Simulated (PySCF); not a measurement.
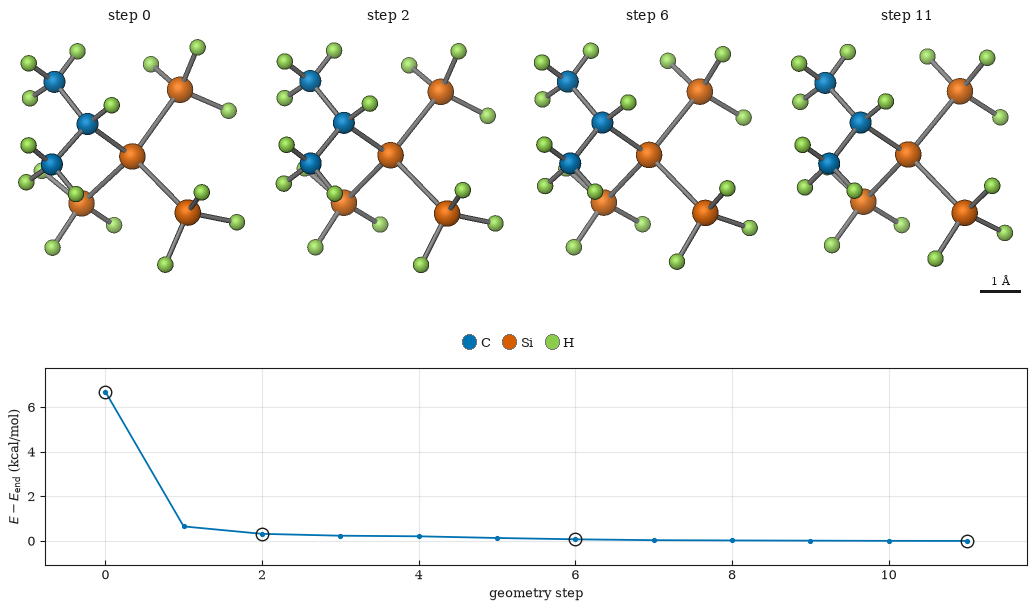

Frames of a relaxation of C$_{3}$H$_{16}$Si$_{4}$, marked on the history of the run. A ball-and-stick model, seen at a tilt.

The start comes from GFN2-xTB. Its atoms were then displaced at random by about 0.01 Å.

Theory: PBE0-D3(BJ)/def2-SVP geometry optimisation, gas phase in PySCF 2.14.0, density-fitted response routines. 

Q: What happens along the run?

A: After 11 geometry steps the energy has fallen by 6.69 kcal/mol. An H atom moves most after the best rigid fit: 0.49 Å. Largest moves by element: H 0.49 Å, C 0.16 Å, Si 0.14 Å. Near-neighbour distances that change, for instance: H–Si 1.447 → 1.497 Å, C–H 1.065 → 1.103 Å, H–Si 1.467 → 1.497 Å, C–C 1.555 → 1.527 Å. Bond angles that change, for instance: C–Si–Si 106.1° → 111.2°, C–Si–Si 107.3° → 111.0°, Si–Si–Si 111.3° → 107.6°. From step 0 to 2: H atoms move most (0.18 Å), energy −6.38 kcal/mol. From step 2 to 6: an H atom moves most (0.19 Å), energy −0.24 kcal/mol. From step 6 to 11: an H atom moves most (0.20 Å), energy −0.07 kcal/mol.

```json
{"step": "0", "E − E(0), kcal/mol": "0.00"}
{"step": "1", "E − E(0), kcal/mol": "-6.04"}
{"step": "2", "E − E(0), kcal/mol": "-6.38"}
{"step": "3", "E − E(0), kcal/mol": "-6.46"}
{"step": "4", "E − E(0), kcal/mol": "-6.49"}
{"step": "5", "E − E(0), kcal/mol": "-6.56"}
{"step": "6", "E − E(0), kcal/mol": "-6.62"}
{"step": "7", "E − E(0), kcal/mol": "-6.66"}
{"step": "8", "E − E(0), kcal/mol": "-6.67"}
{"step": "9", "E − E(0), kcal/mol": "-6.68"}
{"step": "10", "E − E(0), kcal/mol": "-6.69"}
{"step": "11", "E − E(0), kcal/mol": "-6.69"}
```

Time and hardware: the PBE0-D3(BJ)/def2-SVP geometry optimisation behind this (23 atoms in its input) took 7.6 min on one thread of Arm Neoverse N1, with a peak memory of 0.9 GiB. The host was shared with other jobs.
